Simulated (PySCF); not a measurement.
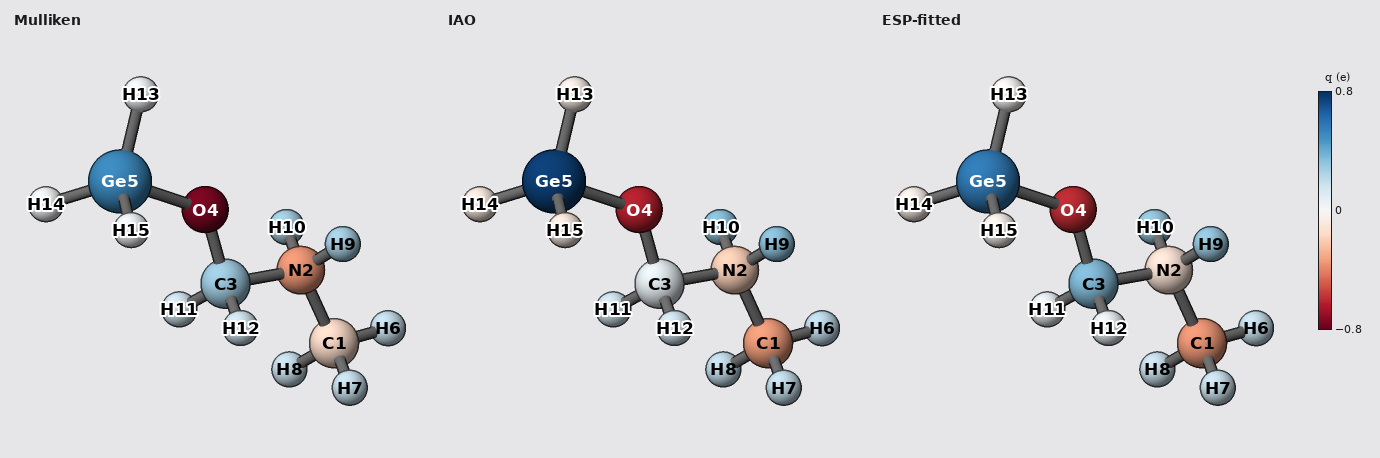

Atomic charges of one calculation by 3 schemes, on one colour scale. Charge +1, singlet. Computed geometry: GFN2-xTB optimisation. No frequency run is at hand to confirm it as a minimum. Method: PBE0/pcSseg-1 (PySCF 2.14.0).

On which atom do the schemes disagree most?

Answer. On C3 (from 0.06 to 0.35 e).

List the charges (e), one line for each set of equivalent atoms.

| atom | Mulliken | IAO | ESP-fitted |
| --- | --- | --- | --- |
| C1 | −0.15 | −0.33 | −0.35 |
| N2 | −0.35 | −0.19 | −0.11 |
| C3 | 0.28 | 0.06 | 0.35 |
| O4 | −0.75 | −0.62 | −0.59 |
| Ge5 | 0.51 | 0.75 | 0.56 |
| H6 | 0.18 | 0.20 | 0.18 |
| H7, H8 | 0.18 | 0.19 | 0.17 |
| H9, H10 | 0.27 | 0.33 | 0.30 |
| H11, H12 | 0.15 | 0.15 | 0.05 |
| H13 | 0.04 | −0.05 | −0.01 |
| H14, H15 | 0.03 | −0.08 | −0.04 |

The geometry is semi-empirical. Around Ge such bond lengths and angles can be off by a tenth of an ångström or more and by several degrees, and values that hang on the shape move with them.

The PBE0/pcSseg-1 NMR shielding run behind this (15 atoms in its input) took 29 s (wall time) on one thread of Intel Xeon Platinum 8259CL, with a peak memory of 0.79 GiB. The host was shared with other jobs.
